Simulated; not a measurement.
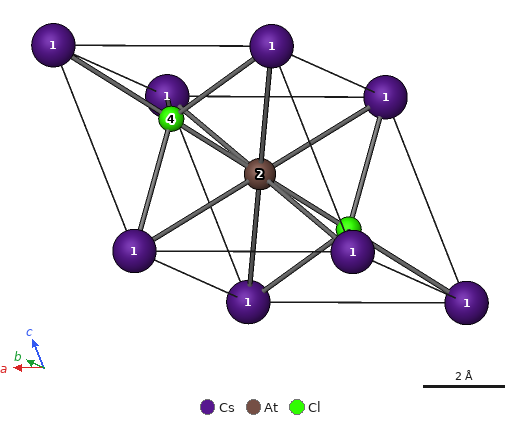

Solid CsAtCl2 (built on the CsICl2-type type) (coarse preliminary run), before the relaxation. The picture is a ball-and-stick view of the cell of the calculation, seen from a free direction.

Case: volume 34.340 Å^3/atom.

Theory: DFT PBEsol, scalar-relativistic, plane waves, PAW.

Input
```yaml
crystal:
  lattice:
    - [3.0781949289, 1.7771966709, 4.1848173779]
    - [-3.0781949289, 1.7771966709, 4.1848173779]
    - [0.0, -3.5543933415, 4.1848173781]
  atoms:
    - { symbol: Cs, position: [0.0, 0.0, 0.0] }
    - { symbol: At, position: [0.5, 0.5, 0.5] }
    - { symbol: Cl, position: [0.2852520841, 0.2852520841, 0.2852520841] }
    - { symbol: Cl, position: [0.7147479159, 0.7147479159, 0.7147479159] }
basis:
  ecutwfc: 600
  ecutrho_ratio: 5
kpoints:
  mp_grid: { grid: [4, 4, 4] }
hamiltonian:
  xc: pbesol
scf:
  occupations: { method: gaussian, width: 0.05 }
output:
  forces: true
  stress: true
  eigenvalues: true
relax:
  f_tol: 0.04
  max_steps: 40
  cell: { stress_tol: 0.4, fix: [volume] }
```

What does the optimiser find from here?

Answer. The largest moves relative to the cell, 0.067 Å, are those of Cl3 and Cl4. Cl4 goes along [−1 −1 −1]. Cs and At stay in place. The drawn cell changes at constant volume: a = b = c 5.491 → 5.476 Å (−0.3 %), α 68.2° → 68.7°, β 68.2° → 68.7°, γ 68.2° → 68.7°. Among the contacts that change: At2–Cl3 2.696 → 2.610 Å, Cs1–Cl3 3.581 → 3.622 Å. The space group stays R-3m (No. 166). The energy falls by 55.9 meV per cell of the calculation in 1 accepted move (2 points after the start). The largest force component goes from 0.64 to 0.018 eV/Å. The pressure goes from −0.65 to 0.47 GPa. At 1 point the geometry stayed and the basis and grid were re-selected for the new cell (energy shift of less than 0.05 meV per cell of the calculation at most each time).

The structure at the end:

```xyz
4
Lattice="3.0892 1.7836 4.1550 -3.0892 1.7836 4.1550 0.0000 -3.5671 4.1550" Properties=species:S:1:pos:R:3 pbc="T T T"
Cs    0.0000    0.0000    0.0000
At    0.0000    0.0000    6.2325
Cl    0.0000    0.0000    3.6223
Cl    0.0000    0.0000    8.8427
```

After the run, drawn alike:

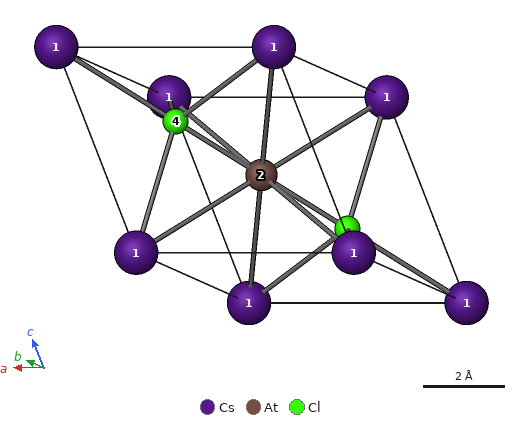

Limits of the set-up: the cutoff lies below the recommended one.

Timing: the PBEsol fixed-volume relaxation behind this (4 atoms in its input) took 6 s of wall time on 4 threads (processor not recorded). The program was a development build.
